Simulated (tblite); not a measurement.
# CH7Al3N3: geometry relaxation (part 1 of 2)

The run: geometry relaxation of CH7Al3N3, multiplicity 2, SMILES [CH2][Al]1[NH][AlH][NH][AlH][NH]1. Method and program: GFN2-xTB geometry optimisation, gas phase (tblite 0.8.0).

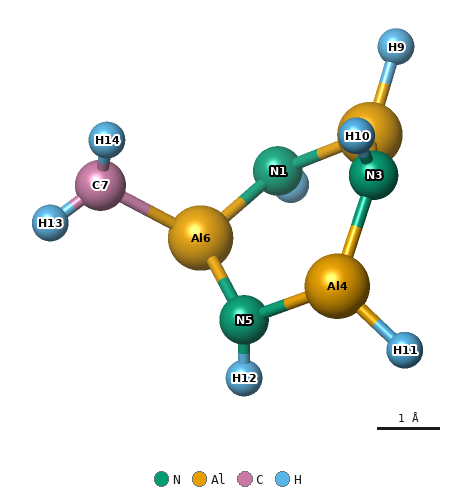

Figure 1. The structure as given in the input (ball-and-stick view, seen at a tilt; atoms are numbered from 1 in the order of the input). Sticks mark near contacts.

**The input**
```
{"job": {"kind": "relax", "xc": "GFN2-xTB", "basis": "xTB"}, "charge": 0, "multiplicity": 2}
N     -1.452344     0.248099     0.828330
Al    -2.696308     1.178294    -0.348640
N     -2.352094     1.028106    -2.224037
Al    -1.692990    -0.681667    -2.804268
N     -0.418804    -1.553599    -1.675594
Al    -0.004431    -0.616543    -0.053753
C      1.704086     0.295629    -0.002560
H     -1.862017    -0.214009     1.605703
H     -3.179066     2.529058     0.134767
H     -1.938059     1.829478    -2.655021
H     -2.714061    -1.591660    -3.492010
H     -0.478980    -2.563145    -1.606510
H      2.539517    -0.303026    -0.097971
H      1.740183     1.200411    -0.473969
```

The first line tells a small driver script what to run in tblite; the rest is the geometry in Å.

Launched with:
```bash
OMP_NUM_THREADS=1 python <driver script> task.json out
```

**Output**
```
step      E/eV     max force
  0    -480.82145    2.793
  1    -481.30538    2.126
  2    -481.65033    1.236
  3    -481.86324    1.068
  4    -481.98290    0.896
  5    -482.09397    0.631
  6    -482.13408    0.534
  7    -482.16543    0.426
  8    -482.20157    0.677
  9    -482.24672    0.878
 10    -482.28291    0.645
 11    -482.30364    0.252
 12    -482.31293    0.296
 13    -482.32371    0.311
 14    -482.33630    0.319
 15    -482.34771    0.275
 16    -482.35339    0.178
 17    -482.35866    0.202
 18    -482.36322    0.158
 19    -482.36756    0.142
 20    -482.37003    0.131
 21    -482.37241    0.113
 22    -482.37397    0.099
 23    -482.37530    0.086
 24    -482.37648    0.118
 25    -482.37792    0.147
 26    -482.37960    0.138
 27    -482.38119    0.103
 28    -482.38247    0.093
 29    -482.38359    0.092
 30    -482.38480    0.111
 31    -482.38642    0.130
 32    -482.38850    0.125
 33    -482.39078    0.106
 34    -482.39290    0.113
 35    -482.39478    0.105
 36    -482.39643    0.100
 37    -482.39795    0.107
 38    -482.39966    0.133
 39    -482.40176    0.150
 40    -482.40445    0.151
 41    -482.40761    0.149
 42    -482.41096    0.115
 43    -482.41369    0.256
 44    -482.41761    0.168
 45    -482.42112    0.165
 46    -482.42635    0.151
 47    -482.42904    0.241
 48    -482.43263    0.165
 49    -482.43569    0.114
 50    -482.43784    0.108
 51    -482.43948    0.152
 52    -482.44110    0.123
 53    -482.44442    0.163
 54    -482.44864    0.232
 55    -482.45667    0.291
 56    -482.46447    0.260
 57    -482.47006    0.243
 58    -482.47213    0.257
 59    -482.47761    0.133
 60    -482.48081    0.163
 61    -482.48658    0.383
 62    -482.49371    0.234
 63    -482.50526    0.350
 64    -482.51684    0.291
 65    -482.51998    0.282
 66    -482.52664    0.443
 67    -482.53244    0.251
 68    -482.53971    0.158
 69    -482.54935    0.251
 70    -482.55337    0.165
 71    -482.55828    0.192
 72    -482.56295    0.187
 73    -482.56803    0.248
 74    -482.57285    0.269
 75    -482.58032    0.230
 76    -482.58472    0.265
 77    -482.59173    0.198
 78    -482.59577    0.219
 79    -482.59966    0.185
 80    -482.60235    0.154
 81    -482.60486    0.095
 82    -482.60616    0.070
 83    -482.60706    0.116
 84    -482.60783    0.105
 85    -482.60936    0.058
 86    -482.61004    0.063
 87    -482.61098    0.083
 88    -482.61182    0.088
 89    -482.61278    0.077
 90    -482.61369    0.072
 91    -482.61475    0.088
 92    -482.61593    0.100
 93    -482.61706    0.070
 94    -482.61790    0.070
 95    -482.61848    0.066
 96    -482.61908    0.094
 97    -482.61993    0.073
 98    -482.62109    0.101
 99    -482.62208    0.098
100    -482.62339    0.076
101    -482.62514    0.090
102    -482.62722    0.144
103    -482.62960    0.153
104    -482.63179    0.163
105    -482.63358    0.095
106    -482.63511    0.103
107    -482.63647    0.094
108    -482.63784    0.089
109    -482.63900    0.076
110    -482.63972    0.072
111    -482.64039    0.082
112    -482.64104    0.075
113    -482.64166    0.059
114    -482.64237    0.078
115    -482.64308    0.051
116    -482.64350    0.062
117    -482.64385    0.067
118    -482.64442    0.065
119    -482.64525    0.074
120    -482.64608    0.059
121    -482.64657    0.043
122    -482.64677    0.046
123    -482.64695    0.035
124    -482.64708    0.028
125    -482.64731    0.027
126    -482.64738    0.026
127    -482.64749    0.025
128    -482.64759    0.024
129    -482.64777    0.038
130    -482.64793    0.026
131    -482.64803    0.027
132    -482.64807    0.012
133    -482.64809    0.011
134    -482.64811    0.013
135    -482.64814    0.014
136    -482.64818    0.015
137    -482.64821    0.014
138    -482.64824    0.013
139    -482.64828    0.017
140    -482.64833    0.023
141    -482.64839    0.025
142    -482.64845    0.021
143    -482.64850    0.017
144    -482.64854    0.012
145    -482.64856    0.012
146    -482.64858    0.012
147    -482.64861    0.016
148    -482.64864    0.019
149    -482.64868    0.021
150    -482.64873    0.027
151    -482.64879    0.026
152    -482.64884    0.019
153    -482.64889    0.018
154    -482.64891    0.013
155    -482.64893    0.008
```

**Trajectory as extended XYZ (Å, eV, eV/Å), 27 frames, from step=0 to step=155**
```
14
Properties=species:S:1:pos:R:3:forces:R:3 step=0 energy=-480.82145
N    -1.4523    0.2481    0.8283   -0.4260   0.1140  -2.4000
Al   -2.6963    1.1783   -0.3486    2.6960  -0.4400  -0.5840
N    -2.3521    1.0281   -2.2240    0.2020  -2.1380   0.9270
Al   -1.6930   -0.6817   -2.8043   -0.0320   0.4570   2.2480
N    -0.4188   -1.5536   -1.6756   -0.7260   1.2680   0.3820
Al   -0.0044   -0.6165   -0.0538   -1.4380   0.7900  -0.8790
C     1.7041    0.2956   -0.0026   -1.9220  -1.5640   1.2050
H    -1.8620   -0.2140    1.6057   -0.3580  -0.3310   1.0350
H    -3.1791    2.5291    0.1348   -0.4760  -0.0450   0.1120
H    -1.9381    1.8295   -2.6550    0.0010   0.7320  -0.2380
H    -2.7141   -1.5917   -3.4920    0.1060   0.0730  -0.3490
H    -0.4790   -2.5631   -1.6065    0.1430  -0.2220  -0.2920
H     2.5395   -0.3030   -0.0980    1.8960  -0.8500  -0.1790
H     1.7402    1.2004   -0.4740    0.3350   2.1550  -0.9880
14
Properties=species:S:1:pos:R:3:forces:R:3 step=6 energy=-482.13408
N    -1.5759    0.1292    0.7054   -0.0820  -0.0910  -0.0600
Al   -2.4327    1.2603   -0.3933   -0.0160  -0.0750   0.3310
N    -2.2375    0.9532   -2.1558    0.2570   0.0870   0.1080
Al   -1.7711   -0.7242   -2.6030   -0.1090   0.0800  -0.0610
N    -0.5163   -1.5193   -1.6059   -0.0890  -0.1390  -0.0010
Al   -0.1192   -0.5090   -0.1591    0.2820  -0.0860   0.1710
C     1.6599    0.2391   -0.0305   -0.2610  -0.1860  -0.1040
H    -1.8509   -0.1615    1.6302   -0.0720   0.1280   0.3220
H    -3.2141    2.4453    0.1128   -0.1400   0.1570  -0.0070
H    -2.0245    1.8072   -2.6491   -0.1680   0.2180  -0.4580
H    -2.6559   -1.5390   -3.5098   -0.1570  -0.0720  -0.2150
H    -0.4344   -2.5217   -1.6663    0.2590  -0.3280  -0.0970
H     2.5950   -0.2977   -0.0886    0.1230  -0.1240   0.0880
H     1.7721    1.2237   -0.4525    0.1730   0.4320  -0.0180
14
Properties=species:S:1:pos:R:3:forces:R:3 step=12 energy=-482.31293
N    -1.6192    0.0410    0.7226    0.0680   0.1640   0.0400
Al   -2.3835    1.2820   -0.3437   -0.0780  -0.0100  -0.0640
N    -2.1008    1.0179   -2.1173    0.1000  -0.0910  -0.0450
Al   -1.8183   -0.7251   -2.5685    0.0730  -0.0150  -0.0850
N    -0.5819   -1.5932   -1.5757   -0.1250  -0.0750  -0.0010
Al   -0.1244   -0.5414   -0.1603    0.0540   0.0010  -0.0530
C     1.6601    0.2458   -0.1155   -0.1730  -0.0700   0.0000
H    -1.8560   -0.0873    1.7018    0.0500   0.0520   0.0190
H    -3.2647    2.4582    0.1027    0.1000  -0.1280  -0.0040
H    -2.1286    1.8070   -2.7632   -0.1230  -0.1610   0.0370
H    -2.6814   -1.5234   -3.5734    0.0620   0.2460   0.1520
H    -0.3345   -2.5676   -1.7178    0.0560   0.0600  -0.0630
H     2.5956   -0.3081   -0.0504   -0.1340   0.0740   0.0040
H     1.8322    1.2796   -0.4069    0.0710  -0.0470   0.0620
14
Properties=species:S:1:pos:R:3:forces:R:3 step=18 energy=-482.36322
N    -1.5917    0.0821    0.7416    0.0720  -0.0480   0.0760
Al   -2.3813    1.2639   -0.3533    0.0560   0.0880  -0.1190
N    -2.0325    1.0103   -2.1153   -0.0860   0.0310   0.0140
Al   -1.7864   -0.7193   -2.5777    0.0850  -0.0640   0.0900
N    -0.6341   -1.6443   -1.5521    0.1070  -0.0160   0.0540
Al   -0.1427   -0.5532   -0.1732   -0.0900  -0.0440  -0.0660
C     1.6217    0.2467   -0.1405    0.1250   0.0580   0.0260
H    -1.8314   -0.0421    1.7202    0.0580   0.0390   0.0070
H    -3.2521    2.4251    0.1000   -0.0490   0.0010  -0.0010
H    -2.2111    1.7497   -2.7900   -0.0410   0.0050   0.0080
H    -2.6907   -1.4353   -3.5620   -0.0880   0.0240  -0.1220
H    -0.2783   -2.5708   -1.7624    0.0010   0.0140  -0.0120
H     2.5481   -0.3097   -0.0323   -0.0420  -0.1050   0.0230
H     1.8570    1.2826   -0.3687   -0.1070   0.0170   0.0210
14
Properties=species:S:1:pos:R:3:forces:R:3 step=24 energy=-482.37648
N    -1.5735    0.0979    0.7515    0.0350   0.0200  -0.0420
Al   -2.3549    1.2782   -0.3626   -0.0240  -0.0130   0.0200
N    -2.0297    1.0036   -2.1236   -0.0360  -0.0390   0.1050
Al   -1.7757   -0.7341   -2.5670   -0.0230   0.0190  -0.0170
N    -0.6271   -1.6706   -1.5430   -0.0010   0.0610  -0.0450
Al   -0.1476   -0.5573   -0.1815   -0.0320  -0.0260   0.0320
C     1.6152    0.2472   -0.1412   -0.0230  -0.0350   0.0320
H    -1.7996   -0.0076    1.7355    0.0520   0.0410  -0.0150
H    -3.2646    2.4108    0.0958   -0.0030   0.0040  -0.0220
H    -2.2577    1.7268   -2.7989   -0.0180   0.0230  -0.0490
H    -2.7052   -1.3829   -3.5852    0.0050  -0.0100  -0.0370
H    -0.2496   -2.5795   -1.7828    0.0210  -0.0510   0.0170
H     2.5225   -0.3358   -0.0189    0.0290   0.0240  -0.0050
H     1.8421    1.2888   -0.3437    0.0170  -0.0170   0.0270
14
Properties=species:S:1:pos:R:3:forces:R:3 step=30 energy=-482.38480
N    -1.5479    0.1224    0.7488   -0.0590   0.0010   0.0220
Al   -2.3635    1.2879   -0.3559    0.0070  -0.0500   0.0350
N    -2.0697    0.9908   -2.1121    0.0120  -0.0120  -0.0840
Al   -1.7819   -0.7377   -2.5765   -0.0280   0.0260  -0.0530
N    -0.6052   -1.6661   -1.5742   -0.0460  -0.0250   0.0040
Al   -0.1509   -0.5800   -0.1842    0.0580   0.0940  -0.0060
C     1.6092    0.2295   -0.1122    0.0480  -0.0160  -0.0090
H    -1.7459    0.0355    1.7409    0.0400   0.0350  -0.0150
H    -3.2799    2.4145    0.0861   -0.0340   0.0470   0.0280
H    -2.2840    1.7074   -2.8032   -0.0170  -0.0510   0.0470
H    -2.7059   -1.3599   -3.6212    0.0430  -0.0200   0.0040
H    -0.2381   -2.5911   -1.7742   -0.0220   0.0170  -0.0270
H     2.5267   -0.3413   -0.0156    0.0300  -0.0210   0.0130
H     1.8315    1.2736   -0.3122   -0.0310  -0.0240   0.0400
14
Properties=species:S:1:pos:R:3:forces:R:3 step=36 energy=-482.39643
N    -1.5282    0.1496    0.7460    0.0300   0.0270  -0.0340
Al   -2.3893    1.2918   -0.3450   -0.0360   0.0300  -0.0360
N    -2.1112    0.9603   -2.1006   -0.0260   0.0160  -0.0150
Al   -1.7914   -0.7444   -2.6127    0.0170  -0.0440   0.0460
N    -0.6184   -1.6644   -1.6002    0.0090   0.0330   0.0650
Al   -0.1498   -0.5692   -0.2133   -0.0090  -0.0980   0.0200
C     1.6303    0.1814   -0.0768   -0.0160   0.0090  -0.0350
H    -1.6219    0.1452    1.7563    0.0080  -0.0110   0.0160
H    -3.3153    2.4300    0.0816    0.0400  -0.0530   0.0000
H    -2.3676    1.6502   -2.8013   -0.0460   0.0570  -0.0010
H    -2.6816   -1.3360   -3.6959    0.0170  -0.0480  -0.0550
H    -0.2318   -2.5851   -1.7902   -0.0530   0.0650  -0.0150
H     2.5624   -0.3669    0.0042   -0.0110   0.0040   0.0030
H     1.8083    1.2429   -0.2177    0.0770   0.0120   0.0410
14
Properties=species:S:1:pos:R:3:forces:R:3 step=42 energy=-482.41096
N    -1.4970    0.1947    0.7373    0.0840  -0.0250   0.0230
Al   -2.4169    1.2874   -0.3595    0.1000  -0.0460   0.0140
N    -2.1790    0.9375   -2.1181   -0.0760  -0.0050   0.0570
Al   -1.8149   -0.7575   -2.6352   -0.0310   0.0520  -0.0430
N    -0.6464   -1.6422   -1.5854   -0.0770  -0.0200  -0.0690
Al   -0.1355   -0.5840   -0.1994   -0.0300   0.0920  -0.0290
C     1.6540    0.1465   -0.0699    0.0640   0.0570   0.0700
H    -1.5046    0.2372    1.7527   -0.0690   0.0280  -0.0290
H    -3.3300    2.4212    0.0879   -0.0170  -0.0100   0.0030
H    -2.4767    1.6366   -2.7919   -0.0530   0.0250  -0.0740
H    -2.6214   -1.3624   -3.7902    0.0880  -0.0050   0.0730
H    -0.2661   -2.5517   -1.8225    0.0280  -0.0640   0.0180
H     2.5883   -0.3939    0.0248   -0.0020  -0.0860  -0.0170
H     1.8410    1.2160   -0.0962   -0.0070   0.0070   0.0030
14
Properties=species:S:1:pos:R:3:forces:R:3 step=48 energy=-482.43263
N    -1.3854    0.3026    0.7281   -0.0060  -0.0070  -0.1540
Al   -2.4278    1.2806   -0.3624   -0.0580  -0.0020  -0.0570
N    -2.3848    0.8761   -2.1272    0.0190   0.0340  -0.0090
Al   -1.8682   -0.7585   -2.6985   -0.0060   0.0800   0.0240
N    -0.7108   -1.6058   -1.6090    0.0570   0.0020   0.0310
Al   -0.1131   -0.5708   -0.2384    0.1630   0.0130  -0.0220
C     1.7076    0.0706    0.0162   -0.0190  -0.0480  -0.0060
H    -1.2569    0.4799    1.7170   -0.0670   0.0120   0.1170
H    -3.3709    2.3829    0.0880   -0.0310   0.0500   0.0520
H    -2.7441    1.5646   -2.7857   -0.0690  -0.0470   0.0070
H    -2.4586   -1.3753   -3.9614    0.0050  -0.0040   0.0030
H    -0.3128   -2.5054   -1.8629    0.0220  -0.0360   0.0350
H     2.6376   -0.4871    0.0540   -0.0550  -0.0230  -0.0280
H     1.8828    1.1311    0.1766    0.0450  -0.0230   0.0070
14
Properties=species:S:1:pos:R:3:forces:R:3 step=54 energy=-482.44864
N    -1.3565    0.3261    0.7021   -0.1890   0.1340  -0.0080
Al   -2.4465    1.2790   -0.3766    0.0030   0.0830   0.1120
N    -2.4152    0.8950   -2.1445    0.0410  -0.1190   0.0380
Al   -1.8567   -0.7376   -2.6912   -0.0530  -0.0160  -0.0750
N    -0.7096   -1.6015   -1.6027    0.1120   0.0680   0.0670
Al   -0.0841   -0.5509   -0.2527    0.0550  -0.0500  -0.0020
C     1.7361    0.0654    0.0238   -0.0580  -0.0990  -0.0490
H    -1.2895    0.5026    1.7029   -0.0180  -0.0450  -0.1100
H    -3.3818    2.3838    0.1207    0.0280  -0.0640  -0.0120
H    -2.8445    1.5444   -2.7973   -0.0690   0.0210  -0.0510
H    -2.4104   -1.3862   -3.9634    0.0180   0.0610   0.0600
H    -0.3200   -2.5070   -1.8525    0.0000   0.0150   0.0190
H     2.6346   -0.5402    0.0422    0.0300   0.0420  -0.0040
H     1.9386    1.1126    0.2236    0.1000  -0.0310   0.0150
14
Properties=species:S:1:pos:R:3:forces:R:3 step=60 energy=-482.48081
N    -1.2946    0.4813    0.6151    0.0390  -0.0570  -0.0190
Al   -2.5119    1.3201   -0.4084    0.0290  -0.0590   0.0000
N    -2.6113    0.8405   -2.1585   -0.0220   0.0100   0.0160
Al   -1.8685   -0.7188   -2.7206   -0.0130   0.0390   0.0240
N    -0.6684   -1.5233   -1.6362   -0.0310   0.0480   0.0510
Al   -0.0364   -0.4887   -0.2820    0.0400   0.0110   0.1080
C     1.8148   -0.0375    0.1088    0.0480   0.0750   0.0020
H    -1.1851    0.6665    1.6113   -0.0290   0.0160  -0.1370
H    -3.4398    2.3695    0.1812   -0.0790   0.0590  -0.0410
H    -3.1780    1.4197   -2.7824    0.0770  -0.1360   0.0480
H    -2.2354   -1.3654   -4.0533   -0.0480   0.0530  -0.0030
H    -0.3639   -2.4767   -1.8250    0.0530   0.1040  -0.0030
H     2.6973   -0.6624    0.0210   -0.0480  -0.0230  -0.0190
H     2.0758    0.9606    0.4634   -0.0160  -0.1410  -0.0270
14
Properties=species:S:1:pos:R:3:forces:R:3 step=66 energy=-482.52664
N    -1.1752    0.7349    0.4353   -0.0870   0.0230  -0.1220
Al   -2.6159    1.3738   -0.4438   -0.0880  -0.1420  -0.0060
N    -2.8976    0.6633   -2.0896   -0.2250   0.2160  -0.2670
Al   -1.8570   -0.6589   -2.7550   -0.1510  -0.0830   0.0990
N    -0.6159   -1.3697   -1.6589    0.0030  -0.0960  -0.0740
Al    0.0473   -0.3904   -0.2919    0.0100   0.0780   0.0030
C     1.8984   -0.2486    0.2716    0.1400   0.0570   0.0290
H    -0.9619    1.0100    1.3866   -0.0170   0.1790   0.1670
H    -3.6003    2.3669    0.1829    0.0810  -0.0340  -0.0570
H    -3.6442    0.9922   -2.7197    0.2850  -0.0500   0.3350
H    -2.0755   -1.1173   -4.1960    0.0530   0.0010   0.0060
H    -0.2909   -2.3217   -1.8003    0.1170  -0.0270  -0.1020
H     2.7421   -0.8603   -0.0320   -0.0710  -0.0620  -0.0230
H     2.2412    0.6113    0.8454   -0.0520  -0.0600   0.0120
```

The GFN2-xTB geometry optimisation behind this (14 atoms in its input) took 2.8 s of wall time on one thread of Intel Xeon Platinum 8488C. The host was shared, so the time is rough.
